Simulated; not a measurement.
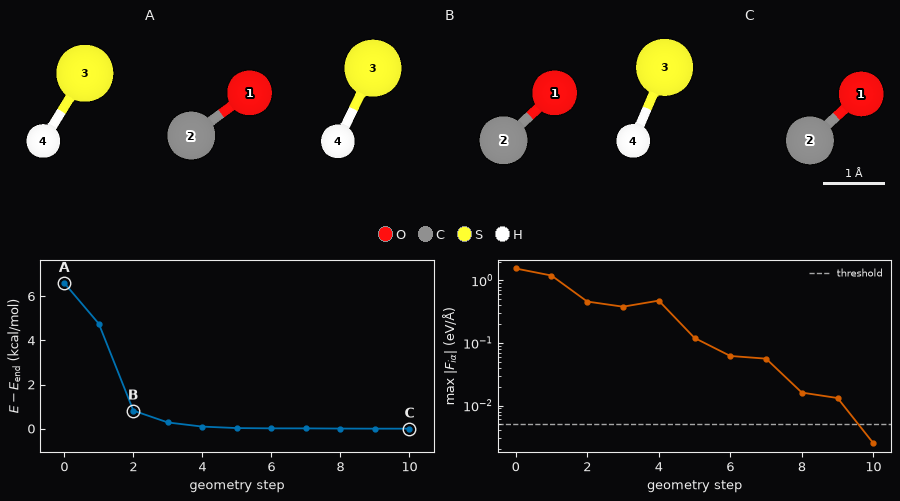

Frames of a relaxation of CHOS (charge −1), marked on the history of the run. The picture is a ball-and-stick view, seen at a tilt.

Computed with RKS PBE0-D4/def2-TZVPD.

Input
```yaml
crystal:
  periodic: [false, false, false]
  atoms:
    - {symbol: O, position_ang: [-0.773720, -0.233200, 1.618180]}
    - {symbol: C, position_ang: [-0.422430, 0.457780, 0.716790]}
    - {symbol: S, position_ang: [0.510890, -0.678390, -0.834420]}
    - {symbol: H, position_ang: [0.685260, 0.453810, -1.500550]}
basis:
  gaussian: {orbitals: def2-TZVPD}
total_charge: -1
hamiltonian: {xc: pbe0, dispersion: d4}
relax: {f_tol: 0.005, max_steps: 200}
```

Command:
```bash
dft run in.yaml --threads 2 --pin off --events-out ev --progress --plain --max-ram 4352MiB
```

### What happens along the run?

The largest move after the best rigid fit is that of S3, 0.36 Å. Largest moves by element: S 0.36 Å, C 0.33 Å, O 0.20 Å, H 0.17 Å. Among the contacts that change: C2–S3 2.137 → 2.810 Å, O1–C2 1.189 → 1.141 Å, S3–H4 1.325 → 1.343 Å. After 10 geometry steps the energy has fallen by 6.60 kcal/mol. Largest force component: 1.6 eV/Å at the start, 0.0025 eV/Å at the end. The run took 24 s on 2 threads of Arm Neoverse V1, on a shared host. From step 0 to 2: C and S atoms move most (0.22 Å), energy −5.78 kcal/mol. From step 2 to 10: S3 moves most (0.14 Å), energy −0.82 kcal/mol.

| step | E − E(0), kcal/mol | largest force component, eV/Å |
| --- | --- | --- |
| 0 | 0.00 | 1.5545 |
| 1 | -1.84 | 1.1996 |
| 2 | -5.78 | 0.4603 |
| 3 | -6.32 | 0.3808 |
| 4 | -6.50 | 0.4762 |
| 5 | -6.57 | 0.1205 |
| 6 | -6.58 | 0.0621 |
| 7 | -6.58 | 0.0562 |
| 8 | -6.59 | 0.0161 |
| 9 | -6.60 | 0.0132 |
| 10 | -6.60 | 0.0025 |
